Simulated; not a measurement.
# Single-point calculation, with input and output: Be

The run: single-point calculation of Be (Fm-3m, 1 atom in the cell). Method and program: DFT, PBEsol, plane waves, PAW.

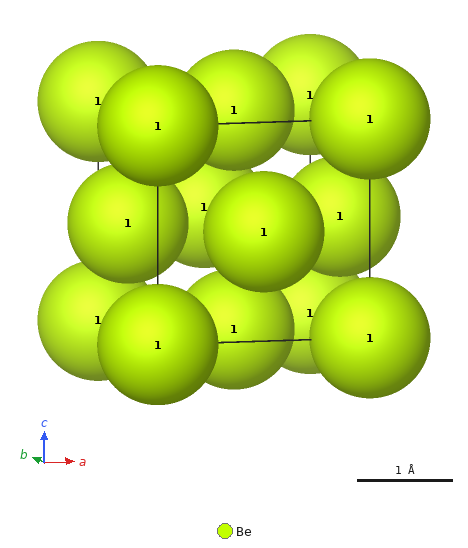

Fig. 1: The input geometry (spheres-only view of the cell 4 times as large as that of the calculation, set on its symmetry axes, seen slightly off an axis; atoms are numbered from 1 in the order of the input). An atom can appear more than once, as a periodic image.

What the run reported:

```csv
quantity,value
outcome,refused by the program
space group (tolerance 0.01 Å),Fm-3m (225)
hardware,"1 thread of Arm Neoverse V1, 112 GiB of memory available, shared host"
```

Diagnosis:

Settings chosen away from the usual ones: crystal.symmetry = {"detect": false}, hamiltonian.pseudopotentials = {"kind": "paw", "source": "jth"}. The program refused the input: “inconsistent input (hamiltonian.pseudopotentials.source, hamiltonian.xc, hamiltonian.pseudopotentials.xc_functional): this build's library has no table of `source: jth` for `kind: paw` and the PBEsol files: it has one for `kind: paw` and the PBE files, or for `kind: paw` and the LDA files. Leave `source` out”

The input:
```yaml
crystal:
  lattice:
    - [0.0, 1.1594120851, 1.1594120851]
    - [1.1594120851, 0.0, 1.1594120851]
    - [1.1594120851, 1.1594120851, 0.0]
  atoms:
    - { symbol: Be, position: [0.0, 0.0, 0.0] }
  symmetry: { detect: false }
kpoints:
  mp_grid: { grid: [23, 23, 23] }
  band_path:
    path:
      - [0.0, 0.0, 0.0]
      - [0.5, 0.0, 0.5]
      - [0.625, 0.25, 0.625]
      - [0.375, 0.375, 0.75]
      - [0.0, 0.0, 0.0]
      - [0.5, 0.5, 0.5]
      - [0.5, 0.25, 0.75]
      - [0.5, 0.0, 0.5]
    npoints: 8
scf:
  occupations: { method: fermi_dirac, width: 0.05 }
hamiltonian:
  xc: pbesol
  pseudopotentials: { kind: paw, source: jth }
output:
  forces: true
  stress: true
  eigenvalues: true
  populations: true
```

Launched with:
```bash
dft run input.yaml --threads 1 --pin off --max-ram 2048MiB --backend cpu --events-out ev --progress --plain --runs-dir out
```

Log:
```
Error: inconsistent input (hamiltonian.pseudopotentials.source, hamiltonian.xc, hamiltonian.pseudopotentials.xc_functional): this build's library has no table of `source: jth` for `kind: paw` and the PBEsol files: it has one for `kind: paw` and the PBE files, or for `kind: paw` and the LDA files. Leave `source` out
```

The run behind this lasted 0.03 s of wall time on one thread of Arm Neoverse V1. The machine was shared, so the time is rough. The program was a development build.
